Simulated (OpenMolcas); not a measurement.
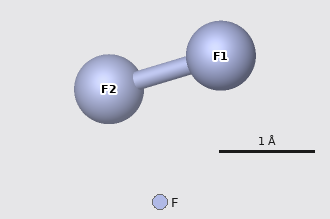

Fig. 1: The structure (ball-and-stick view, seen at a tilt; atoms are numbered from 1 in the order of the input). Bond lengths as drawn: F–F 1.38 Å.

Excited-state calculation of F$_{2}$ (part 1 of 3)

F$_{2}$, SMILES FF, computed with RASPT2/ANO-RCC-VTZP, DKH2 (OpenMolcas 26.06).

The run did not end well. The geometry comes from this level: PBE0-D4/def2-TZVP.

## Output
```
--- Start Module: gateway ---

                                              &GATEWAY

                       available to each process: 1.9 GB of memory, 1 thread

++    Symmetry information:
      ---------------------

                    Character Table for C1

                             E
                    a        1  x, y, xy, Rz, z, xz, Ry, yz, Rx, I
--

++    Basis set information:
      ----------------------

      Basis set label: F.ANO-RCC...4S3P2D1F.

      Electronic valence basis set:
      ------------------
      Associated Effective Charge   9.000000 au
      Associated Actual Charge      9.000000 au
      Nuclear Model: Point charge

      Shell  nPrim  nBasis  Cartesian Spherical Contaminant
         s      14       4        X
         p       9       3        X
         d       4       2                 X
         f       3       1                 X
--

++    Molecular structure info:
      -------------------------

                    ************************************************
                    **** Cartesian Coordinates / bohr, angstrom ****
                    ************************************************

     Center  Label                x              y              z                     x              y              z
        1      F1              -1.103411       0.401378      -0.557469             -0.583900       0.212400      -0.295000
        2      F2               1.103411      -0.401378       0.557469              0.583900      -0.212400       0.295000
--

            Nuclear Potential Energy             31.15945074 au

--- Stop Module: gateway /rc=_RC_ALL_IS_WELL_ ---

--- Start Module: seward ---

                                              &SEWARD

                       available to each process: 1.9 GB of memory, 1 thread

               SEWARD will generate:
                  Multipole Moment integrals up to order  2
                  Kinetic Energy integrals
                  Nuclear Attraction integrals (point charge)
                  One-Electron Hamiltonian integrals
                  Velocity integrals
                  Relativistic Douglas-Kroll-Hess integrals:
                    - Parametrization         : EXP
                    - DKH order of Hamiltonian: 2
                    - DKH order of Properties : 0
                         - multipole moment operators
                         - electric potential operators
                         - contact operators
                  Orbital angular momentum around (  0.0000   0.0000   0.0000 )
                  Velocity quadrupole around (  0.0000   0.0000   0.0000 )
                  Atomic mean-field integrals
                  Two-Electron Repulsion integrals

                   Integrals are discarded if absolute value <: 1.00E-14
                   Integral cutoff threshold is set to       <: 1.00E-16

            Nuclear Potential Energy             31.15945074 au

      Basis set specifications :
      Symmetry species         a
      Basis functions           60

--- Stop Module: seward /rc=_RC_ALL_IS_WELL_ ---
--- Module seward spent 1 second ---

--- Start Module: rasscf ---

                                              &RASSCF

                       available to each process: 1.9 GB of memory, 1 thread

      Header of the ONEINT file:
      --------------------------

      OrdInt status: non-squared

      Cartesian coordinates in angstrom:
      -----------------------------------------------------
      No.  Label        X            Y            Z
      -----------------------------------------------------
       1   F1        -0.58390000   0.21240000  -0.29500000
       2   F2         0.58390000  -0.21240000   0.29500000
      -----------------------------------------------------
      Nuclear repulsion energy =   31.15945074

++    Wave function specifications:
      -----------------------------

      Number of closed shell electrons          12
      Number of electrons in active shells       6
      Max number of holes in RAS1 space          3
      Max nr of electrons in RAS3 space          3
      Number of inactive orbitals                6
      Number of active orbitals                  8
      Number of secondary orbitals              46
      Spin quantum number                      0.0
      State symmetry                             1
--

++    Orbital specifications:
      -----------------------

      Symmetry species                           1
                                                 a
      Frozen orbitals                            0
      Inactive orbitals                          6
      Active orbitals                            8
      RAS1 orbitals                              2
      RAS2 orbitals                              2
      RAS3 orbitals                              4
      Secondary orbitals                        46
      Deleted orbitals                           0
      Number of basis functions                 60
--

++    CI expansion specifications:
      ----------------------------

      Number of CSFs                           746
      Number of spin combinations             1036
      Number of determinants                  2048
      Number of root(s) required                 3
      Root chosen for geometry opt.              3
      CI roots used                              1     2     3
      weights                                0.333 0.333 0.333
      highest root included in the CI            3
      max. size of the explicit Hamiltonian    200
--

++    Optimization specifications:
      ----------------------------

      RASSCF algorithm: Conventional
      Maximum number of macro iterations       200
      Maximum number of SX iterations          100
      Threshold for RASSCF energy            1.000E-08
      Threshold for max MO rotation          1.000E-01
      Threshold for max BLB element          1.000E-04
      Level shift parameter                  5.000E-01
      Make Quasi-Newton update
--

      The MO-coefficients are taken from the file:
      step2.RasOrb
      Title: RASSCF average (pseudo-natural) orbitals

      Total molecular charge    0.00

      ************************************************************************************************************************
      *                                            Wave function control section                                             *
      ************************************************************************************************************************

                                         RASSCF iterations: Energy and convergence statistics
                                         ----------------------------------------------------

          iter iter root      energy       change     param      element    value   shift minimum  type update hh:mm:ss
 Nr of preliminary CI iterations:   4
 ###############################################################################
 ###    WARNING: Large orbital rotation.                                     ###
 ###############################################################################
      Molecular orbital  13 of symmetry 1 MO space 2  weight is    0.427726
 ###############################################################################
 ###    WARNING: Large orbital rotation.                                     ###
 ###############################################################################
      Molecular orbital  14 of symmetry 1 MO space 2  weight is    0.352939
 ###############################################################################
 ###    WARNING: Large orbital rotation.                                     ###
 ###############################################################################
      Molecular orbital  31 of symmetry 1 MO space 3  weight is    0.353607
        1   1   10    0  -198.86023657    0.00E+00   8.04E-01*   5  13 1 -1.84E-02*  0.52   0.00    SX    NO    0:00:00
        2   4   10    0  -198.88721631   -2.70E-02* -7.93E-02    5  13 1 -2.16E-02*  0.50   0.00    SX    NO    0:00:00
        3   3   10    0  -198.88833526   -1.12E-03* -4.35E-02    5  13 1 -8.50E-03*  0.50   0.00    SX    NO    0:00:00
        4   3    9    0  -198.88854266   -2.07E-04* -2.37E-02    5  13 1 -3.40E-03*  0.50   0.00    SX    NO    0:00:00
        5   3    9    0  -198.88859204   -4.94E-05* -2.27E-02    5  13 1 -1.57E-03*  0.50   2.03    LS   YES    0:00:00
        6   3    8    0  -198.88860897   -1.69E-05*  3.26E-03    7  31 1  7.80E-04*  0.50   1.08    QN   YES    0:00:00
        7   3    8    0  -198.88861060   -1.63E-06*  2.51E-03    7  31 1  2.92E-04*  0.50   1.78    LS   YES    0:00:00
        8   3    7    0  -198.88861099   -3.90E-07* -1.45E-03   10  11 1  2.48E-04*  0.50   1.02    QN   YES    0:00:00
        9   3    7    0  -198.88861120   -2.15E-07* -1.66E-03   10  11 1  2.48E-04*  0.50   2.13    QN   YES    0:00:00
       10   4    7    0  -198.88861146   -2.59E-07*  1.19E-03   10  11 1  2.47E-04*  0.50   1.82    QN   YES    0:00:00
       11   4    7    0  -198.88861176   -3.04E-07* -2.84E-03   10  11 1  2.46E-04*  0.50   2.50    QN   YES    0:00:00
       12   5    8    0  -198.88861254   -7.78E-07* -4.20E-03    6  26 1  2.94E-04*  0.50   2.50    LS   YES    0:00:00
       13   5    8    0  -198.88861287   -3.28E-07* -2.23E-03    4  10 1 -5.32E-04*  0.50   0.87    QN   YES    0:00:00
       14   5    8    0  -198.88861409   -1.22E-06* -5.09E-02    4  10 1 -5.07E-04*  0.50   2.50    QN   YES    0:00:00
       15   6    9    0  -198.88863368   -1.96E-05* -6.56E-02    3  34 1  5.37E-03*  0.50   2.50    LS   YES    0:00:00
       16   6   13    0  -198.88862873    4.95E-06* -4.03E-02    3  34 1  6.89E-03*  0.50   0.31    QN   YES    0:00:00
       17   6   13    0  -198.88863690   -8.18E-06* -1.50E-02    9  16 1 -2.27E-03*  0.50   0.45    QN   YES    0:00:00
       18   5   13    0  -198.88864526   -8.36E-06* -4.03E-03    3  34 1 -6.14E-03*  0.50   0.77    QN   YES    0:00:00
       19   4   13    0  -198.88865401   -8.75E-06* -5.90E-03    3  34 1 -4.00E-03*  0.50   2.50    LS   YES    0:00:00
       20   4   14    0  -198.88865825   -4.24E-06* -4.49E-02    3  34 1 -2.30E-03*  0.50   0.90    QN   YES    0:00:00
       21   6   13    0  -198.88867264   -1.44E-05* -6.07E-02    3  34 1  4.38E-03*  0.50   0.99    QN   YES    0:00:00
       22   6   16    0  -198.88866919    3.45E-06* -2.11E-03    3  34 1  4.98E-03*  0.50   0.26    SX   YES    0:00:00
       23   3   14    0  -198.88865995    9.24E-06* -1.14E-03    3  34 1 -5.24E-03*  0.50   0.23    LS   YES    0:00:00
       24   3   15    0  -198.88866637   -6.42E-06* -2.12E-02    3  34 1 -3.53E-03*  0.50   2.49    QN   YES    0:00:00
       25   5   13    0  -198.88867760   -1.12E-05* -2.98E-02    3  34 1 -2.97E-03*  0.50   2.50    LS   YES    0:00:00
       26   5   15    0  -198.88865640    2.12E-05* -1.77E-02   10  19 1  1.34E-03*  0.50   0.12    LS   YES    0:00:00
       27   5   14    0  -198.88867406   -1.77E-05* -9.17E-02    3  34 1  3.76E-03*  0.50   1.76    QN   YES    0:00:00
       28   6   18    0  -198.88862448    4.96E-05* -4.75E-02    3  34 1  1.03E-02*  0.50   0.18    LS   YES    0:00:00
       29   5   16    0  -198.88867180   -4.73E-05*  2.83E-03    3  34 1 -5.75E-03*  0.50   1.60    SX   YES    0:00:00
       30   3   15    0  -198.88866088    1.09E-05*  1.40E-03    3  34 1  5.39E-03*  0.50   0.29    LS   YES    0:00:00
       31   3   15    0  -198.88867064   -9.76E-06* -2.19E-03    3  34 1  2.90E-03*  0.50   1.65    SX   YES    0:00:00
       32   3   13    0  -198.88867810   -7.46E-06*  2.32E-02    3  17 1 -4.20E-04*  0.50   1.23    QN   YES    0:00:00
       33   5   14    0  -198.88867742    6.84E-07*  6.82E-04    3  34 1  2.14E-03*  0.50   0.05    SX   YES    0:00:00
       34   3   14    0  -198.88867635    1.07E-06*  3.43E-04    3  34 1 -1.86E-03*  0.50   0.28    LS   YES    0:00:00
       35   3   13    0  -198.88867719   -8.34E-07*  6.50E-02    3  34 1 -1.18E-03*  0.50   1.92    QN   YES    0:00:00
       36   6   14    0  -198.88867206    5.13E-06* -1.70E-03    3  34 1 -8.82E-03*  0.50   0.11    SX   YES    0:00:00
       37   3   13    0  -198.88866468    7.38E-06* -8.00E-04    3  34 1  4.47E-03*  0.50   0.33    LS   YES    0:00:00
       38   3   14    0  -198.88867289   -8.22E-06*  2.43E-01*   3  34 1  1.80E-03*  0.50   1.48    QN   YES    0:00:00
       39   6   19    0  -198.88857773    9.52E-05* -4.78E-03    3  34 1  2.26E-02*  0.50   0.10    SX   YES    0:00:00
       40   3   19    0  -198.88850036    7.74E-05*  3.26E-01*   3  34 1 -1.57E-02*  0.50   0.30    QN   YES    0:00:00
       41   6   17    0  -198.88846789    3.25E-05*  3.26E-01*   3  34 1 -5.45E-02*  0.50   0.28    QN   YES    0:00:00
       42   6   17    0  -198.88805520    4.13E-04*  1.89E-02    3  34 1 -4.79E-02*  0.50   0.11    SX   YES    0:00:00
       43   3   16    0  -198.88802434    3.09E-05*  7.98E-03    3  34 1  2.29E-02*  0.50   0.38    LS   YES    0:00:00
       44   3   17    0  -198.88819958   -1.75E-04* -3.36E-01*   6  26 1  9.90E-03*  0.50   1.23    QN   YES    0:00:00
       45   6   16    0  -198.88859040   -3.91E-04* -4.55E-01*   3  34 1  3.92E-02*  0.50   2.50    QN   YES    0:00:00
       46   6   23    0  -198.88778142    8.09E-04* -1.69E-01*   3  34 1  3.60E-02*  0.50   0.22    LS   YES    0:00:00
       47   5   19    0  -198.88842232   -6.41E-04* -4.00E-01*   3  34 1 -1.84E-02*  0.50   2.50    QN   YES    0:00:00
       48   6   10    0  -198.88846963   -4.73E-05* -2.84E-01*   3  34 1 -3.68E-02*  0.50   0.28    QN   YES    0:00:00
       49   6   18    0  -198.88775936    7.10E-04* -1.30E-01*   3  34 1 -1.50E-02*  0.50   0.12    LS   YES    0:00:00
       50   5   13    0  -198.88815562   -3.96E-04*  1.33E-02    3  34 1  3.21E-02*  0.50   1.58    SX   YES    0:00:00
       51   3   13    0  -198.88850470   -3.49E-04* -6.48E-02    3  34 1 -8.98E-03*  0.50   0.69    QN   YES    0:00:00
       52   5   10    0  -198.88854712   -4.24E-05* -8.25E-02    5  22 1  4.36E-03*  0.50   1.04    QN   YES    0:00:00
       53   5    9    0  -198.88855048   -3.35E-06* -2.67E-02    6  26 1  5.30E-03*  0.50   0.35    QN   YES    0:00:00
       54   6   10    0  -198.88853037    2.01E-05*  7.13E-03    3  34 1 -7.67E-03*  0.50   0.15    SX   YES    0:00:00
       55   3   10    0  -198.88860123   -7.09E-05*  4.53E-02    3  34 1 -5.83E-03*  0.50   1.57    QN   YES    0:00:00
       56   5   12    0  -198.88864533   -4.41E-05*  7.51E-03    3  34 1  7.80E-03*  0.50   0.79    QN   YES    0:00:00
```

The OpenMolcas run behind this (2 atoms in its input) lasted 80 s of wall time on one thread of Intel Xeon 6975P-C (Granite Rapids). Command: `pymolcas step7.inp > step7.log`. The host was shared with other jobs, which can slow a run.
